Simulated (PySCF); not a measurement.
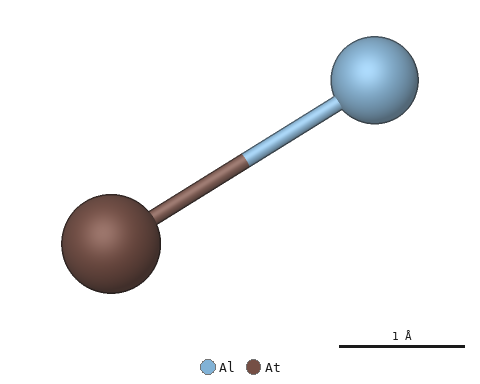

A diatomic species, drawn at its PBE0/def2-SVPD (UKS) bond length. The species has charge +1 and is a spin doublet. Singly occupied orbitals: σ↑. Program: PySCF 2.14.0; Al def2-SVPD, At def2-SVPD with ECP60; scalar-relativistic core potentials.

Give the equilibrium distance, the harmonic wavenumber and the dissociation energy to ground-configuration atoms with B2PLYP/def2-SVPD (UKS); CCSD(T)/def2-SVPD (UHF); CCSD/def2-SVPD (UHF); M06/def2-SVPD (UKS); PBE/def2-SVPD (UKS); PBE0/def2-SVPD (UKS); SCS-MP2/def2-SVPD (UHF); r2SCAN/def2-SVPD (UKS); r2SCAN0/def2-SVPD (UKS).

The species is AlAt(+).

```tsv
level	r_e (Å)	ω_e (cm⁻¹)	D_e (eV)
B2PLYP/def2-SVPD (UKS)	2.519	327	0.90
CCSD(T)/def2-SVPD (UHF)	2.521	325	0.79
CCSD/def2-SVPD (UHF)	2.524	317	0.68
M06/def2-SVPD (UKS)	2.546	301	1.05
PBE/def2-SVPD (UKS)	2.525	325	1.32
PBE0/def2-SVPD (UKS)	2.503	336	1.20
SCS-MP2/def2-SVPD (UHF)	2.502	353	0.72
r2SCAN/def2-SVPD (UKS)	2.498	348	1.42
r2SCAN0/def2-SVPD (UKS)	2.489	349	1.27
```
